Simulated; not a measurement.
# C₄H₆I radical: geometry and frequencies at several levels

Aim: geometry and frequencies at several levels, for C₄H₆I radical, with the cost of each level. Spin multiplicity 2.

Computed with an electronic-structure code (the levels named in each step, unless a step's input says otherwise).

## (1) The structure to begin with

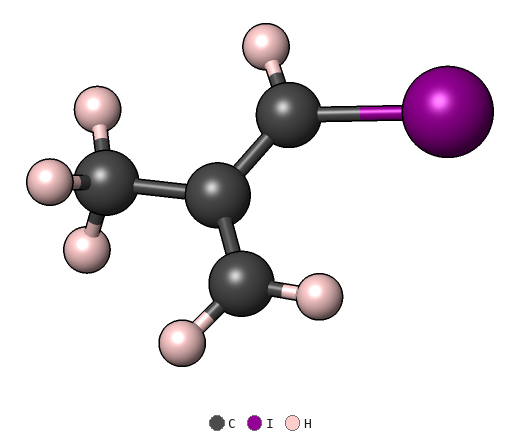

Start, viewed from a chosen angle; carbon dark grey, iodine purple, hydrogen pink.

Structure file:

```xyz
11

C    -1.8893    1.7334    0.0920
C    -2.0834    0.4120   -0.2035
C    -3.4853   -0.0675   -0.4886
C    -1.0810   -0.5378   -0.2644
I     0.9387   -0.1652    0.0958
H    -2.7166    2.4181    0.1226
H    -0.9128    2.1314    0.2997
H    -3.5067   -1.1318   -0.7070
H    -4.1254    0.1211    0.3820
H    -3.8973    0.4691   -1.3305
H    -1.2853   -1.5647   -0.5084
```

## (2) A rough first relaxation, PBE-D4/def2-SVP

input.yaml reads:

```yaml
crystal:
  periodic: [false, false, false]
  atoms:
    - { symbol: C, position_ang: [-1.88934, 1.73338, 0.09197] }
    - { symbol: C, position_ang: [-2.08339, 0.41198, -0.20351] }
    - { symbol: C, position_ang: [-3.48534, -0.0675, -0.4886] }
    - { symbol: C, position_ang: [-1.08098, -0.53784, -0.26441] }
    - { symbol: I, position_ang: [0.93875, -0.16519, 0.09582] }
    - { symbol: H, position_ang: [-2.71658, 2.41811, 0.12256] }
    - { symbol: H, position_ang: [-0.9128, 2.13137, 0.29968] }
    - { symbol: H, position_ang: [-3.50675, -1.13183, -0.70698] }
    - { symbol: H, position_ang: [-4.12539, 0.12115, 0.38198] }
    - { symbol: H, position_ang: [-3.89733, 0.46913, -1.33048] }
    - { symbol: H, position_ang: [-1.28533, -1.5647, -0.50839] }
magnetization:
  spin_polarized: true
  initial_magnetization: 1
basis:
  gaussian: { orbitals: def2-SVP }
hamiltonian:
  xc: pbe
  dispersion: d4
relax:
  f_tol: 0.03
  max_steps: 200
```

On the command line:

```sh
$ dft run input.yaml --threads 4 --pin off --max-ram 10240MiB --backend cpu --events-out ev --progress --plain --runs-dir out
```

Log, cut to the lines that bear on the results:

```text
Warning: RAYON_NUM_THREADS=4 ignored (pool sized by the plan → 4); use --threads N
[...]
Functional definition: PBE
[...]
1296 factors; their error is unknown
[...]
mean field -12335.69336461 eV, -453.3283697161 hartree, gradient 2.0e-5 eV, S^2 0.763670; 0 other end points of the search recorded, 0 dependent functions left out
[...]
reference -12335.69339815 eV, -453.3283709488 hartree; 28, 27 occupied and 84, 85 virtual orbitals, 1296 factors
relax step   1: F+E_penalty+E_count = -12335.95682908 eV  Δ(F+E_penalty+E_count) = +0.000e0 eV  max|allowed force component| = 8.581e-1 eV/Å  Δτ_max = 0.0000 Å  (34 SCF iters, accepted)
[...]
relax step   3: F+E_penalty+E_count = -12336.04668276 eV  Δ(F+E_penalty+E_count) = -6.477e-3 eV  max|allowed force component| = 4.636e-2 eV/Å  Δτ_max = 0.0169 Å  (35 SCF iters, accepted)
[...]
relax step   4: F+E_penalty+E_count = -12336.04684463 eV  Δ(F+E_penalty+E_count) = -1.619e-4 eV  max|allowed force component| = 1.621e-2 eV/Å  Δτ_max = 0.0073 Å  (28 SCF iters, accepted)
1296 factors; their error is unknown
[...]
mean field -12335.78643298 eV, -453.3317899155 hartree, gradient 2.5e-5 eV, S^2 0.765248; 1 other end points of the search recorded, 0 dependent functions left out
[...]
reference -12335.78646683 eV, -453.3317911596 hartree; 28, 27 occupied and 84, 85 virtual orbitals, 1296 factors
Total energy: -12336.04687848 eV, -453.3413611112 hartree
Atom 0 at    -1.882601     1.763296     0.098452 Å, force     0.002841     0.016206     0.010938 eV/Å
Atom 1 at    -2.082356     0.417168    -0.201599 Å, force    -0.007882    -0.010680    -0.001025 eV/Å
Atom 2 at    -3.494351    -0.074242    -0.488188 Å, force     0.007698     0.001012     0.001076 eV/Å
Atom 3 at    -1.065347    -0.545313    -0.261126 Å, force     0.003098     0.001096    -0.000071 eV/Å
Atom 4 at     0.965456    -0.181208     0.087005 Å, force    -0.005094     0.003980    -0.000967 eV/Å
Atom 5 at    -2.731149     2.462806     0.129391 Å, force     0.001551    -0.006915    -0.004129 eV/Å
Atom 6 at    -0.878800     2.158386     0.314345 Å, force    -0.000734    -0.008615    -0.004994 eV/Å
Atom 7 at    -3.521092    -1.157009    -0.716184 Å, force    -0.000377     0.002656    -0.001288 eV/Å
Atom 8 at    -4.156298     0.105772     0.383532 Å, force     0.002535    -0.000122    -0.003053 eV/Å
Atom 9 at    -3.930175     0.466674    -1.352977 Å, force     0.002243    -0.002642     0.002767 eV/Å
Atom 10 at    -1.267768    -1.598271    -0.503009 Å, force    -0.005879     0.004025     0.000746 eV/Å
Dipole moment:    -0.264965    -0.010405    -0.036649 e Å
```

It took 16 s on 4 threads of Arm Neoverse N1, shared host; peak memory 0.19 GiB.

Step by step:

```
step  E - E(step 1) (eV)  largest force component (eV/Å)
   1              0.0000                          0.8581
   2             -0.0834                          0.2279
   3             -0.0899                          0.0464
   4             -0.0900                          0.0162
```

Step 1 is the start.

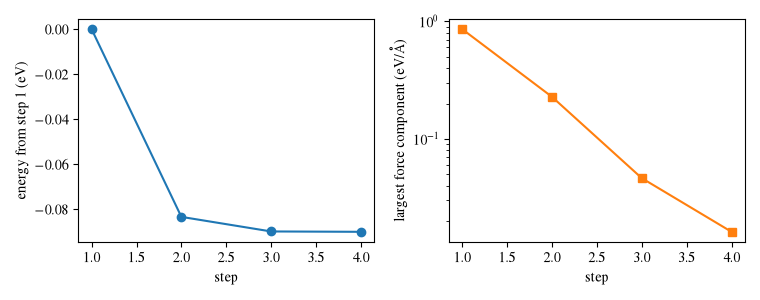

Energy and largest force along the relaxation.

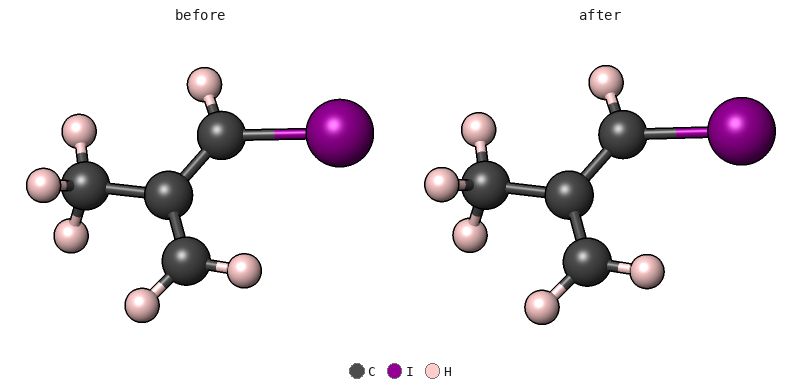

The structure before (left) and after (right) the relaxation, drawn at the same scale.

Before: Bond lengths: C1–C2 1.368 Å, C2–C3 1.509 Å, C2–C4 1.382 Å, C4–I5 2.085 Å, C1–H6 1.074 Å, C1–H7 1.075 Å, C3–H8 1.087 Å, C3–H9 1.097 Å, C3–H10 1.080 Å, C4–H11 1.075 Å. Angles (14 of 15 angles, heavy atoms first): C1–C2–C3 118.7°, C1–C2–C4 124.8°, C3–C2–C4 116.6°, C2–C4–I5 124.9°, C2–C1–H6 120.8°, C2–C1–H7 121.9°, C2–C3–H8 111.6°, C2–C3–H9 109.7°, C2–C3–H10 110.1°, C2–C4–H11 121.9°, I5–C4–H11 113.2°, H6–C1–H7 117.3°, H8–C3–H9 108.4°, H8–C3–H10 108.8°.

After: Bond lengths: C1–C2 1.394 Å, C2–C3 1.522 Å, C2–C4 1.402 Å, C4–I5 2.092 Å, C1–H6 1.100 Å, C1–H7 1.100 Å, C3–H8 1.107 Å, C3–H9 1.109 Å, C3–H10 1.109 Å, C4–H11 1.099 Å. Angles (14 of 15 angles, heavy atoms first): C1–C2–C3 119.0°, C1–C2–C4 124.6°, C3–C2–C4 116.3°, C2–C4–I5 125.3°, C2–C1–H6 120.6°, C2–C1–H7 121.3°, C2–C3–H8 112.1°, C2–C3–H9 110.7°, C2–C3–H10 110.7°, C2–C4–H11 122.2°, I5–C4–H11 112.5°, H6–C1–H7 118.0°, H8–C3–H9 107.8°, H8–C3–H10 107.9°.

## (3) Relaxation, HF/def2-SVP

input.yaml reads:

```yaml
crystal:
  periodic: [false, false, false]
  atoms:
    - { symbol: C, position_ang: [-1.8826008, 1.76329622, 0.09845167] }
    - { symbol: C, position_ang: [-2.08235574, 0.41716772, -0.20159908] }
    - { symbol: C, position_ang: [-3.49435127, -0.07424212, -0.48818844] }
    - { symbol: C, position_ang: [-1.06534714, -0.54531345, -0.26112561] }
    - { symbol: I, position_ang: [0.96545623, -0.18120764, 0.08700466] }
    - { symbol: H, position_ang: [-2.73114886, 2.46280624, 0.12939085] }
    - { symbol: H, position_ang: [-0.87879956, 2.1583862, 0.31434465] }
    - { symbol: H, position_ang: [-3.52109213, -1.15700866, -0.71618437] }
    - { symbol: H, position_ang: [-4.15629781, 0.10577221, 0.38353183] }
    - { symbol: H, position_ang: [-3.93017528, 0.46667415, -1.35297673] }
    - { symbol: H, position_ang: [-1.26776764, -1.59827087, -0.50300944] }
magnetization:
  spin_polarized: true
  initial_magnetization: 1
basis:
  gaussian: { orbitals: def2-SVP }
hamiltonian:
  xc: hf
relax:
  f_tol: 0.002
  max_steps: 150
```

On the command line:

```sh
$ dft run input.yaml --threads 4 --pin off --max-ram 10240MiB --backend cpu --events-out ev --progress --plain --runs-dir out
```

Log:

```text
Warning: RAYON_NUM_THREADS=4 ignored (pool sized by the plan → 4); use --threads N
The last accepted step is kept in <dir> (removed where the run ends without a failure and the disk answers)
Engine: dft, aarch64-unknown-linux-gnu
Functional definition: HF
  exchange = exact_x
  correlation = 0
1372 factors; integrals over basis functions are off by at most 3.6e-4 eV
mean field evaluation 1: about -12281.4372 eV, gradient 1.9e1 eV
mean field evaluation 2: about -12281.4412 eV, gradient 1.9e1 eV
mean field evaluation 4: about -12284.4135 eV, gradient 3.6e0 eV
mean field evaluation 8: about -12284.7538 eV, gradient 2.3e-1 eV
mean field -12284.75488867 eV, -451.4564152527 hartree, gradient 2.1e-5 eV, S^2 0.986119; 0 other end points of the search recorded, 0 dependent functions left out
the calculation of the forces begins
reference -12284.75488867 eV, -451.4564152527 hartree; 28, 27 occupied and 84, 85 virtual orbitals, 1372 factors
relax step   1: F+E_penalty+E_count = -12284.75488867 eV  Δ(F+E_penalty+E_count) = +0.000e0 eV  max|allowed force component| = 7.301e-1 eV/Å  Δτ_max = 0.0000 Å  (42 SCF iters, accepted)
these checks for a lower state are left out or cut short: starts, cluster_reference, orbital_swaps, neighbouring_geometries, increment
1372 factors; integrals over basis functions are off by at most 3.3e-4 eV
mean field evaluation 16: about -12284.7946 eV, gradient 3.5e-2 eV
mean field -12284.79462322 eV, -451.4578754705 hartree, gradient 2.2e-5 eV, S^2 0.985366; 0 other end points of the search recorded, 0 dependent functions left out
the calculation of the forces begins
reference -12284.79462322 eV, -451.4578754705 hartree; 28, 27 occupied and 84, 85 virtual orbitals, 1372 factors
relax step   2: F+E_penalty+E_count = -12284.79462322 eV  Δ(F+E_penalty+E_count) = -3.973e-2 eV  max|allowed force component| = 1.827e-1 eV/Å  Δτ_max = 0.0280 Å  (34 SCF iters, accepted)
these checks for a lower state are left out or cut short: starts, cluster_reference, orbital_swaps, neighbouring_geometries, increment
1372 factors; integrals over basis functions are off by at most 3.3e-4 eV
mean field -12284.79677300 eV, -451.4579544735 hartree, gradient 2.5e-5 eV, S^2 0.983757; 0 other end points of the search recorded, 0 dependent functions left out
the calculation of the forces begins
reference -12284.79677300 eV, -451.4579544735 hartree; 28, 27 occupied and 84, 85 virtual orbitals, 1372 factors
relax step   3: F+E_penalty+E_count = -12284.79677300 eV  Δ(F+E_penalty+E_count) = -2.150e-3 eV  max|allowed force component| = 6.521e-2 eV/Å  Δτ_max = 0.0194 Å  (34 SCF iters, accepted)
these checks for a lower state are left out or cut short: starts, cluster_reference, orbital_swaps, neighbouring_geometries, increment
1372 factors; integrals over basis functions are off by at most 3.3e-4 eV
mean field evaluation 32: about -12284.7970 eV, gradient 9.6e-5 eV
mean field -12284.79701081 eV, -451.4579632127 hartree, gradient 2.3e-5 eV, S^2 0.984051; 0 other end points of the search recorded, 0 dependent functions left out
the calculation of the forces begins
reference -12284.79701081 eV, -451.4579632127 hartree; 28, 27 occupied and 84, 85 virtual orbitals, 1372 factors
relax step   4: F+E_penalty+E_count = -12284.79701081 eV  Δ(F+E_penalty+E_count) = -2.378e-4 eV  max|allowed force component| = 2.798e-2 eV/Å  Δτ_max = 0.0063 Å  (33 SCF iters, accepted)
these checks for a lower state are left out or cut short: starts, cluster_reference, orbital_swaps, neighbouring_geometries, increment
1372 factors; integrals over basis functions are off by at most 3.3e-4 eV
mean field -12284.79699699 eV, -451.4579627049 hartree, gradient 2.2e-5 eV, S^2 0.983885; 0 other end points of the search recorded, 0 dependent functions left out
the calculation of the forces begins
reference -12284.79699699 eV, -451.4579627049 hartree; 28, 27 occupied and 84, 85 virtual orbitals, 1372 factors
relax step   5: F+E_penalty+E_count = -12284.79699699 eV  Δ(F+E_penalty+E_count) = +1.382e-5 eV  max|allowed force component| = 5.132e-2 eV/Å  Δτ_max = 0.0029 Å  (35 SCF iters, rejected (line search))
these checks for a lower state are left out or cut short: starts, cluster_reference, orbital_swaps, neighbouring_geometries, increment
1372 factors; integrals over basis functions are off by at most 3.3e-4 eV
mean field -12284.79704247 eV, -451.4579643762 hartree, gradient 5.1e-5 eV, S^2 0.984007; 0 other end points of the search recorded, 0 dependent functions left out
the calculation of the forces begins
reference -12284.79704247 eV, -451.4579643762 hartree; 28, 27 occupied and 84, 85 virtual orbitals, 1372 factors
relax step   6: F+E_penalty+E_count = -12284.79704247 eV  Δ(F+E_penalty+E_count) = -3.166e-5 eV  max|allowed force component| = 7.406e-3 eV/Å  Δτ_max = 0.0014 Å  (25 SCF iters, accepted)
these checks for a lower state are left out or cut short: starts, cluster_reference, orbital_swaps, neighbouring_geometries, increment
1372 factors; integrals over basis functions are off by at most 3.3e-4 eV
mean field -12284.79704566 eV, -451.4579644933 hartree, gradient 4.0e-5 eV, S^2 0.984006; 0 other end points of the search recorded, 0 dependent functions left out
the calculation of the forces begins
reference -12284.79704566 eV, -451.4579644933 hartree; 28, 27 occupied and 84, 85 virtual orbitals, 1372 factors
relax step   7: F+E_penalty+E_count = -12284.79704566 eV  Δ(F+E_penalty+E_count) = -3.188e-6 eV  max|allowed force component| = 1.003e-3 eV/Å  Δτ_max = 0.0011 Å  (24 SCF iters, accepted)
1372 factors; integrals over basis functions are off by at most 3.3e-4 eV
mean field evaluation 64: about -12284.7970 eV, gradient 2.4e-5 eV
mean field -12284.79704566 eV, -451.4579644933 hartree, gradient 4.0e-5 eV, S^2 0.984006; 1 other end points of the search recorded, 0 dependent functions left out
the calculation of the forces begins
reference -12284.79704566 eV, -451.4579644933 hartree; 28, 27 occupied and 84, 85 virtual orbitals, 1372 factors
Total energy: -12284.79704566 eV, -451.4579644933 hartree
Atom 0 at    -1.885234     1.757220     0.097975 Å, force    -0.000231    -0.000032    -0.000670 eV/Å
Atom 1 at    -2.083247     0.407303    -0.202606 Å, force     0.000559     0.000449     0.000636 eV/Å
Atom 2 at    -3.496762    -0.070050    -0.487690 Å, force    -0.000084     0.000629     0.001003 eV/Å
Atom 3 at    -1.063590    -0.544591    -0.259482 Å, force     0.000856    -0.000240    -0.000699 eV/Å
Atom 4 at     0.974905    -0.192500     0.083676 Å, force    -0.000406    -0.000069     0.000320 eV/Å
Atom 5 at    -2.725298     2.439026     0.124086 Å, force    -0.000160    -0.000411    -0.000169 eV/Å
Atom 6 at    -0.906226     2.160620     0.310711 Å, force    -0.000234    -0.000094     0.000160 eV/Å
Atom 7 at    -3.526399    -1.134629    -0.714728 Å, force     0.000273    -0.000322     0.000058 eV/Å
Atom 8 at    -4.144329     0.107271     0.372772 Å, force    -0.000161    -0.000035    -0.000358 eV/Å
Atom 9 at    -3.920414     0.466030    -1.338681 Å, force    -0.000111     0.000301    -0.000060 eV/Å
Atom 10 at    -1.267887    -1.577640    -0.496394 Å, force    -0.000301    -0.000177    -0.000221 eV/Å
Dipole moment:    -0.361580     0.016039    -0.044825 e Å
```

Run time: 22 s. Hardware: 4 threads of Arm Neoverse N1, shared host; peak memory 0.36 GiB.

Step by step:

| step | E - E(step 1) (eV) | largest force component (eV/Å) |
| --- | --- | --- |
| 1 | 0.0000 | 0.7301 |
| 2 | -0.0397 | 0.1827 |
| 3 | -0.0419 | 0.0652 |
| 4 | -0.0421 | 0.0280 |
| 5 | -0.0421 | 0.0513 |
| 6 | -0.0422 | 0.0074 |
| 7 | -0.0422 | 0.0010 |

Step 1 is the start. Step 5 was tried and not accepted.

Before: Bond lengths: C1–C2 1.394 Å, C2–C3 1.522 Å, C2–C4 1.402 Å, C4–I5 2.092 Å, C1–H6 1.100 Å, C1–H7 1.100 Å, C3–H8 1.107 Å, C3–H9 1.109 Å, C3–H10 1.109 Å, C4–H11 1.099 Å. Angles (14 of 15 angles, heavy atoms first): C1–C2–C3 119.0°, C1–C2–C4 124.6°, C3–C2–C4 116.3°, C2–C4–I5 125.3°, C2–C1–H6 120.6°, C2–C1–H7 121.3°, C2–C3–H8 112.1°, C2–C3–H9 110.7°, C2–C3–H10 110.7°, C2–C4–H11 122.2°, I5–C4–H11 112.5°, H6–C1–H7 118.0°, H8–C3–H9 107.8°, H8–C3–H10 107.9°.

After: Bond lengths: C1–C2 1.397 Å, C2–C3 1.519 Å, C2–C4 1.396 Å, C4–I5 2.097 Å, C1–H6 1.082 Å, C1–H7 1.080 Å, C3–H8 1.089 Å, C3–H9 1.091 Å, C3–H10 1.091 Å, C4–H11 1.079 Å. Angles (14 of 15 angles, heavy atoms first): C1–C2–C3 118.4°, C1–C2–C4 124.3°, C3–C2–C4 117.2°, C2–C4–I5 126.1°, C2–C1–H6 120.3°, C2–C1–H7 122.1°, C2–C3–H8 111.8°, C2–C3–H9 110.7°, C2–C3–H10 110.7°, C2–C4–H11 121.6°, I5–C4–H11 112.4°, H6–C1–H7 117.6°, H8–C3–H9 107.9°, H8–C3–H10 107.9°.

## (4) Frequencies, HF/def2-SVP

input.yaml reads:

```yaml
crystal:
  periodic: [false, false, false]
  atoms:
    - { symbol: C, position_ang: [-1.88523437, 1.75722045, 0.09797528] }
    - { symbol: C, position_ang: [-2.08324707, 0.40730305, -0.20260628] }
    - { symbol: C, position_ang: [-3.49676163, -0.07004998, -0.48768963] }
    - { symbol: C, position_ang: [-1.06358997, -0.54459105, -0.25948156] }
    - { symbol: I, position_ang: [0.97490512, -0.19249992, 0.08367559] }
    - { symbol: H, position_ang: [-2.72529779, 2.43902587, 0.12408648] }
    - { symbol: H, position_ang: [-0.90622648, 2.16061953, 0.31071099] }
    - { symbol: H, position_ang: [-3.52639861, -1.13462856, -0.71472773] }
    - { symbol: H, position_ang: [-4.14432878, 0.10727091, 0.37277212] }
    - { symbol: H, position_ang: [-3.92041376, 0.46602992, -1.33868113] }
    - { symbol: H, position_ang: [-1.26788665, -1.57764021, -0.49639412] }
magnetization:
  spin_polarized: true
  initial_magnetization: 1
basis:
  gaussian: { orbitals: def2-SVP }
hamiltonian:
  xc: hf
phonons: {}
```

On the command line:

```sh
$ dft run input.yaml --threads 4 --pin off --max-ram 10240MiB --backend cpu --events-out ev --progress --plain --runs-dir out
```

Log, cut to the lines that bear on the results:

```text
Warning: RAYON_NUM_THREADS=4 ignored (pool sized by the plan → 4); use --threads N
[...]
Functional definition: HF
[...]
1371 factors; integrals over basis functions are off by at most 3.3e-4 eV
[...]
mean field -12284.79704551 eV, -451.4579644878 hartree, gradient 2.4e-5 eV, S^2 0.984005; 0 other end points of the search recorded, 0 dependent functions left out
[...]
reference -12284.79704551 eV, -451.4579644878 hartree; 28, 27 occupied and 84, 85 virtual orbitals, 1371 factors
[...]
1371 factors; integrals over basis functions are off by at most 3.3e-4 eV
[...]
mean field -12284.79682404 eV, -451.4579563492 hartree, gradient 1.9e-6 eV, S^2 0.984136; 0 other end points of the search recorded, 0 dependent functions left out
[...]
reference -12284.79682404 eV, -451.4579563492 hartree; 28, 27 occupied and 84, 85 virtual orbitals, 1371 factors
[...]
1371 factors; integrals over basis functions are off by at most 3.4e-4 eV
[...]
WARN: phonons: modes at or below zero, which the zero-point energy, F, S and C_V leave out: 1, the lowest at -21.39 cm⁻¹. A minimum has none, and a first-order saddle one
[...]
Atom 2 at    -3.496762    -0.070050    -0.487690 Å, force    -0.000084     0.000629     0.001003 eV/Å
Atom 3 at    -1.063590    -0.544591    -0.259482 Å, force     0.000850    -0.000233    -0.000698 eV/Å
Atom 4 at     0.974905    -0.192500     0.083676 Å, force    -0.000407    -0.000069     0.000320 eV/Å
Atom 5 at    -2.725298     2.439026     0.124086 Å, force    -0.000160    -0.000412    -0.000169 eV/Å
Atom 6 at    -0.906226     2.160620     0.310711 Å, force    -0.000235    -0.000095     0.000161 eV/Å
Atom 7 at    -3.526399    -1.134629    -0.714728 Å, force     0.000273    -0.000321     0.000058 eV/Å
Atom 8 at    -4.144329     0.107271     0.372772 Å, force    -0.000160    -0.000035    -0.000359 eV/Å
Atom 9 at    -3.920414     0.466030    -1.338681 Å, force    -0.000111     0.000301    -0.000060 eV/Å
Atom 10 at    -1.267887    -1.577640    -0.496394 Å, force    -0.000301    -0.000178    -0.000219 eV/Å
Dipole moment:    -0.361580     0.016038    -0.044826 e Å
Vibrations: -21.39 155.50 201.41 317.33 469.42 501.69 544.70 641.82 718.04 786.85 919.00 1066.32 1098.02 1125.18 1271.95 1400.32 1476.02 1526.72 1586.53 1593.43 1611.62 3184.05 3261.15 3283.81 3309.58 3386.26 3422.77 cm⁻¹, zero-point energy 2.408980 eV
```

It took 2.2 min on 4 threads of Arm Neoverse N1, shared host; peak memory 0.36 GiB.

Harmonic frequencies (cm⁻¹; negative: imaginary): -21, 155, 201, 317, 469, 502, 545, 642, 718, 787, 919, 1066, 1098, 1125, 1272, 1400, 1476, 1527, 1587, 1593, 1612, 3184, 3261, 3284, 3310, 3386, 3423.

(Part 1 of 2 ends here.)
